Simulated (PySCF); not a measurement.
C₃H₆FNSi₂ (SMILES N#C[SiH2]/C=C(\F)[SiH3])

```json
{"atom": "N", "x (Å)": "-3.9083", "y (Å)": "1.6868", "z (Å)": "0.4985"}
{"atom": "C", "x (Å)": "-3.1544", "y (Å)": "0.8285", "z (Å)": "0.4139"}
{"atom": "Si", "x (Å)": "-1.9297", "y (Å)": "-0.5773", "z (Å)": "0.2767"}
{"atom": "C", "x (Å)": "-0.2406", "y (Å)": "0.2600", "z (Å)": "0.2842"}
{"atom": "C", "x (Å)": "0.9025", "y (Å)": "-0.4117", "z (Å)": "0.1985"}
{"atom": "F", "x (Å)": "0.8264", "y (Å)": "-1.7716", "z (Å)": "0.1013"}
{"atom": "Si", "x (Å)": "2.6902", "y (Å)": "0.2286", "z (Å)": "0.1901"}
{"atom": "H", "x (Å)": "-2.1258", "y (Å)": "-1.4327", "z (Å)": "1.4488"}
{"atom": "H", "x (Å)": "-2.2014", "y (Å)": "-1.2599", "z (Å)": "-0.9898"}
{"atom": "H", "x (Å)": "-0.1652", "y (Å)": "1.3341", "z (Å)": "0.3608"}
{"atom": "H", "x (Å)": "3.3779", "y (Å)": "-0.3725", "z (Å)": "1.3321"}
{"atom": "H", "x (Å)": "2.6204", "y (Å)": "1.6837", "z (Å)": "0.2992"}
{"atom": "H", "x (Å)": "3.3036", "y (Å)": "-0.1956", "z (Å)": "-1.0678"}
```

Geometry: GFN2-xTB.

These are results of PBE0/pcSseg-1, SCF density, gas phase, non-relativistic in PySCF, not measurements.

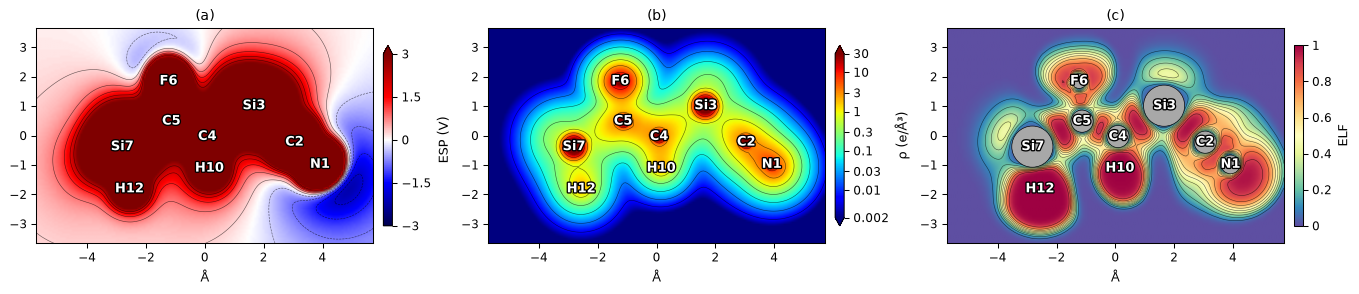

Figure 1. (a) electrostatic potential; (b) electron density; (c) ELF on the plane of atoms F6, C5 and Si7. Grey discs cover the atomic cores in the ELF map.

### Describe what can be read from this map.

The section cuts through N, C, Si, F and H sites.
C–N (1.15 Å): ρ is about 3.6 e/Å³ halfway; the ELF peaks at about 0.85 between the atoms (a multiple bond).
C–C (1.33 Å): the density is about 2.3 e/Å³ at the midpoint; the ELF peaks at about 0.95 between the atoms: a short, multiple covalent bond.
C–F (1.37 Å): ρ is about 2.1 e/Å³ halfway, with its minimum of 1.7 e/Å³ about 0.5 Å from C; the ELF peaks at about 0.85 between the atoms, as expected for a shared but strongly polarised pair.
C–Si (1.87 Å): the density is about 0.88 e/Å³ at the midpoint; the ELF peaks at about 1 between the atoms; a shared electron pair.
C–H (1.08 Å): the density is about 2 e/Å³ at the midpoint; the ELF climbs to about 1 towards the hydrogen, as it does in any bond to H: a covalent bond by its length.
The ELF also peaks beside N1 and F6, away from the bonds: lone-pair regions.
In this plane, outside the dense part of the molecule, the potential is most negative (−2.2 V) near N1.

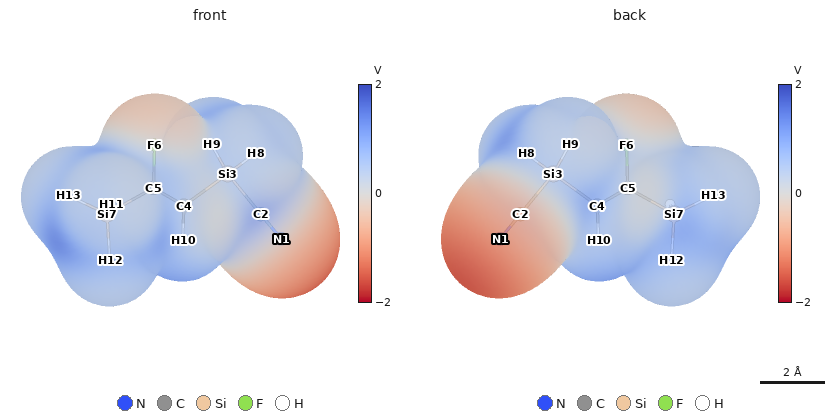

Figure 2. The electrostatic potential painted on the density surface at 0.001 e/bohr³, seen from the front and from behind; red is negative and blue positive.

### Which sites attract a positive test charge, and which a negative one?

A positive charge is drawn to the negative regions and a negative charge to the positive ones. The most negative region (about −1.6 V, or −37 kcal/mol for a unit charge) lies over N1, the most positive (about +1.3 V, or +30 kcal/mol for a unit charge) over Si7. N1 is a likely acceptor of a hydrogen bond.

The PBE0/pcSseg-1 NMR shielding run behind this (13 atoms in its input) took 45 s (wall time) on one thread of Arm Neoverse N1, with a peak memory of 0.73 GiB. The host was shared with other jobs.
